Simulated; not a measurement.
# States layer by layer in F/Ru(0001)

The density of states of F/Ru(0001), projected onto the atoms of each layer (PBE, 7 × 7 k-points in the plane). Symbols along the top name the layers, the dashed line is the Fermi level. The brightest or darkest 1 % of values share one colour.

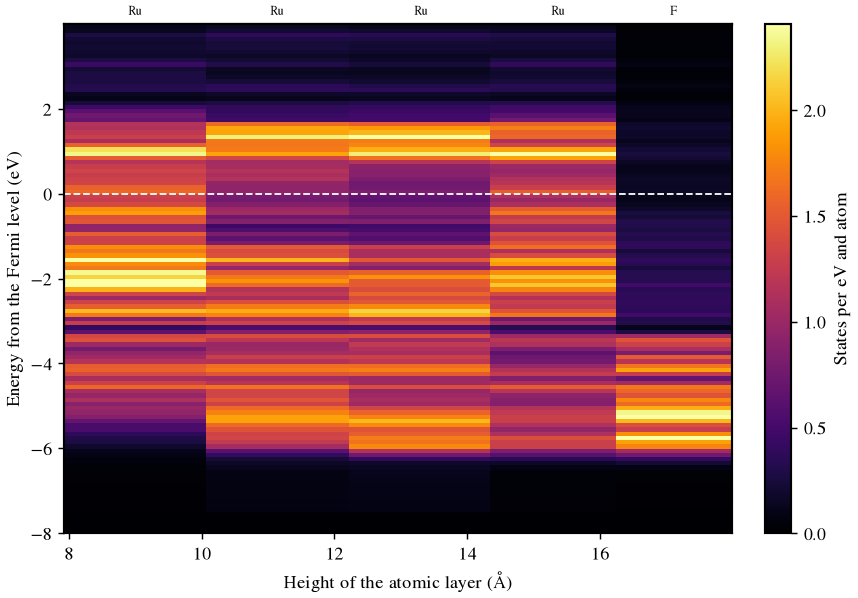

The filled F states in this window gather around −5.4 eV: 49 % of them lie within 0.75 eV of it. Within 1 eV of the Fermi level the Ru layer at 9.0 Å has the most states, 1.44 per eV and atom, and the F layer at 17.1 Å the fewest, 0.19. There is one F atom to 12.6 Å² of surface. F sits on the upper face alone, in hcp hollows; whether it would rather sit elsewhere isn't told here. The lower face is bare.

Unless a measurement is named, the values are calculated.

Cost of the run (relaxation of atoms and DOS, PBE, Ru8F, 18 atoms, k-mesh 7×7×1, cutoff 420 eV): 10 min of wall time on 4 threads of Arm Neoverse V1, shared host.
